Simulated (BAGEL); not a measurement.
# HF/6-31G(d) (density fitting with qzvpp-jkfit, spherical functions) run of BNH5F (SMILES [NH3+][BH2-]F)

What is the vertical ionisation energy of BNH5F at HF/6-31G* (density fitting with qzvpp-jkfit, spherical functions)? 

Program for the calculation: BAGEL 1.2.2.

16 further runs of the same task are left out: 16 set aside as unsound or not needed.

### 1 The system as given

BNH5F has 8 atoms, charge 0, and is taken as a singlet. As SMILES, `[NH3+][BH2-]F`. The coordinates come from a GFN2-xTB relaxation.

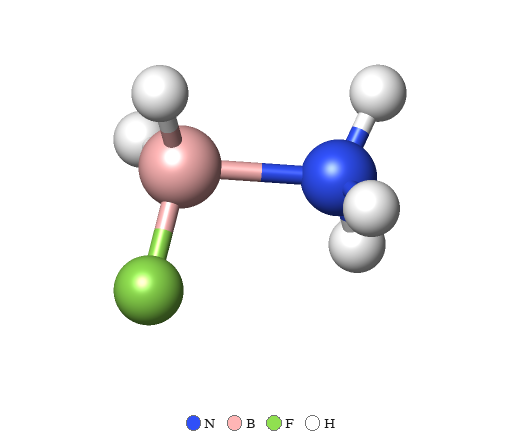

The structure, seen from a chosen angle (nitrogen blue, boron pink, fluorine green, hydrogen white).

### 2 The energy at HF/6-31G(d) (density fitting with qzvpp-jkfit, spherical functions)

Input file input.json:

```json
{ "bagel" : [

{
  "title" : "molecule",
  "basis" : "6-31gs.json",
  "df_basis" : "qzvpp-jkfit",
  "angstrom" : true,
  "geometry" : [
    { "atom" : "N", "xyz" : [      -0.428710,       0.654160,      -0.301360 ] },
    { "atom" : "B", "xyz" : [       0.376980,      -0.651520,       0.381570 ] },
    { "atom" : "F", "xyz" : [       1.282920,      -0.962000,      -0.620650 ] },
    { "atom" : "H", "xyz" : [      -0.840330,       0.326110,      -1.168980 ] },
    { "atom" : "H", "xyz" : [       0.273320,       1.358140,      -0.504890 ] },
    { "atom" : "H", "xyz" : [      -1.138480,       1.018220,       0.322540 ] },
    { "atom" : "H", "xyz" : [       0.912890,      -0.237120,       1.359870 ] },
    { "atom" : "H", "xyz" : [      -0.438580,      -1.505990,       0.531890 ] }
  ]
},

{ "title" : "hf" },

{ "title" : "print", "file" : "orbitals.molden", "orbitals" : true }

]}
```

The basis set 6-31G* is read from a file made from the Basis Set Exchange's data (not shown).

Launch:

```bash
$ BAGEL_NUM_THREADS=1 BAGEL input.json > input.out
```

The log of the run:

```text
* using 1 threads per process

  ===============================================================
  ===============================================================

  *** Geometry ***

  { "atom" : "N", "xyz" : [     -0.810144,      1.236183,     -0.569488 ] },
  { "atom" : "B", "xyz" : [      0.712389,     -1.231194,      0.721063 ] },
  { "atom" : "F", "xyz" : [      2.424367,     -1.817917,     -1.172859 ] },
  { "atom" : "H", "xyz" : [     -1.587994,      0.616259,     -2.209052 ] },
  { "atom" : "H", "xyz" : [      0.516500,      2.566513,     -0.954104 ] },
  { "atom" : "H", "xyz" : [     -2.151415,      1.924157,      0.609512 ] },
  { "atom" : "H", "xyz" : [      1.725112,     -0.448092,      2.569782 ] },
  { "atom" : "H", "xyz" : [     -0.828796,     -2.845909,      1.005126 ] },

  Number of auxiliary basis functions:      319

  Since a DF basis is specified, we compute 2- and 3-index integrals:
    o Being stored without compression. Storage requirement is 0.007 GB

  Number of basis functions:       52
  Number of electrons      :       26

    * METHOD: MOLECULE                             0.08

  *** RHF ***

  === Nuclear Repulsion ===
    76.4547787533

      * DIIS with orbital gradients will be used.

  === RHF iteration (6-31gs.json) ===
      0       -181.35910136          0.02846652           0.01
      1       -181.48810378          0.01454560           0.01
      2       -181.52773140          0.00227731           0.01
      3       -181.52891448          0.00053807           0.01
      4       -181.52897014          0.00012248           0.01
      5       -181.52897425          0.00003327           0.01
      6       -181.52897463          0.00001115           0.01
      7       -181.52897468          0.00000194           0.01
      8       -181.52897468          0.00000081           0.01
      9       -181.52897468          0.00000023           0.01
     10       -181.52897468          0.00000005           0.01
     11       -181.52897468          0.00000002           0.01
     12       -181.52897468          0.00000000           0.01
    * SCF iteration converged.

    * Permanent dipole moment:
           (    1.330631,    -1.757871,     0.518215) a.u.

    * METHOD: HF                                   0.22

    * METHOD: PRINT                                0.01

  ===============================================================
```

Wall time 0.44 s (1 thread of Arm Neoverse V1, shared host).

### 3 The doublet cation, same level

Input file input.json:

```json
{ "bagel": [

{
  "title": "molecule",
  "basis": "6-31gs.json",
  "df_basis": "qzvpp-jkfit",
  "angstrom": true,
  "geometry": [
    { "atom": "N", "xyz": [   -0.428710,    0.654160,   -0.301360 ] },
    { "atom": "B", "xyz": [    0.376980,   -0.651520,    0.381570 ] },
    { "atom": "F", "xyz": [    1.282920,   -0.962000,   -0.620650 ] },
    { "atom": "H", "xyz": [   -0.840330,    0.326110,   -1.168980 ] },
    { "atom": "H", "xyz": [    0.273320,    1.358140,   -0.504890 ] },
    { "atom": "H", "xyz": [   -1.138480,    1.018220,    0.322540 ] },
    { "atom": "H", "xyz": [    0.912890,   -0.237120,    1.359870 ] },
    { "atom": "H", "xyz": [   -0.438580,   -1.505990,    0.531890 ] }
  ]
},
{
  "title": "uhf",
  "charge": 1,
  "nopen": 1
},
{
  "title": "print",
  "file": "orbitals.molden",
  "orbitals": true
}

]}
```

The basis set 6-31G* is read from a file made from the Basis Set Exchange's data (not shown).

Launch:

```bash
$ BAGEL_NUM_THREADS=1 BAGEL input.json > input.out
```

The log of the run:

```text
* using 1 threads per process

  ===============================================================
  ===============================================================

  *** Geometry ***

  { "atom" : "N", "xyz" : [     -0.810144,      1.236183,     -0.569488 ] },
  { "atom" : "B", "xyz" : [      0.712389,     -1.231194,      0.721063 ] },
  { "atom" : "F", "xyz" : [      2.424367,     -1.817917,     -1.172859 ] },
  { "atom" : "H", "xyz" : [     -1.587994,      0.616259,     -2.209052 ] },
  { "atom" : "H", "xyz" : [      0.516500,      2.566513,     -0.954104 ] },
  { "atom" : "H", "xyz" : [     -2.151415,      1.924157,      0.609512 ] },
  { "atom" : "H", "xyz" : [      1.725112,     -0.448092,      2.569782 ] },
  { "atom" : "H", "xyz" : [     -0.828796,     -2.845909,      1.005126 ] },

  Number of auxiliary basis functions:      319

  Since a DF basis is specified, we compute 2- and 3-index integrals:
    o Being stored without compression. Storage requirement is 0.007 GB

  Number of basis functions:       52
  Number of electrons      :       26

    * METHOD: MOLECULE                             0.08

  *** Open-shell HF ***

  === Nuclear Repulsion ===
    76.4547787533

      * DIIS with orbital gradients will be used.

  === UHF iteration (6-31gs.json) ===
      0       -180.97664283          0.05698866           0.02
      1       -181.10044480          0.03576796           0.02
      2       -181.13561903          0.02275815           0.02
      3       -181.15948078          0.00161788           0.02
      4       -181.15996081          0.00072047           0.02
      5       -181.16005829          0.00017552           0.02
      6       -181.16009175          0.00010871           0.02
      7       -181.16010200          0.00008124           0.02
      8       -181.16010754          0.00003590           0.02
      9       -181.16010872          0.00001570           0.02
     10       -181.16010903          0.00000629           0.02
     11       -181.16010916          0.00000224           0.02
     12       -181.16010917          0.00000092           0.02
     13       -181.16010917          0.00000063           0.02
     14       -181.16010917          0.00000052           0.02
     15       -181.16010917          0.00000043           0.02
     16       -181.16010917          0.00000034           0.02
     17       -181.16010917          0.00000019           0.02
     18       -181.16010917          0.00000011           0.02
     19       -181.16010917          0.00000006           0.02
     20       -181.16010917          0.00000004           0.02
     21       -181.16010917          0.00000002           0.02
     22       -181.16010917          0.00000001           0.02
     23       -181.16010917          0.00000001           0.02
    * SCF iteration converged.

    * S^2 (UHF) is 0.7770

    * Permanent dipole moment:
           (    1.396546,    -1.002516,    -0.739444) a.u.

    * METHOD: UHF                                  0.63

    * METHOD: PRINT                                0.01

  ===============================================================
```

Wall time 0.84 s (1 thread of Arm Neoverse V1, shared host).

### 4 Summary of results

At HF/6-31G* (density fitting with qzvpp-jkfit, spherical functions):

| quantity | value |
| --- | --- |
| singlet BNH5F: total energy | -181.52897 Eh |
| singlet BNH5F: dipole moment | 5.76 D |
| singlet BNH5F: HOMO energy | -11.09 eV |
| singlet BNH5F: LUMO energy | 4.75 eV |
| singlet BNH5F: HOMO–LUMO gap | 15.85 eV |
| doublet cation: total energy | -181.16011 Eh |
| doublet cation: ⟨S²⟩ | 0.777 |
| vertical ionisation energy (to the doublet cation) | 10.037 eV |

In words: The vertical ionisation energy comes to 10.04 eV (231 kcal/mol). The negative HOMO energy of the first species, 11.09 eV, lies 1.06 eV above that difference.
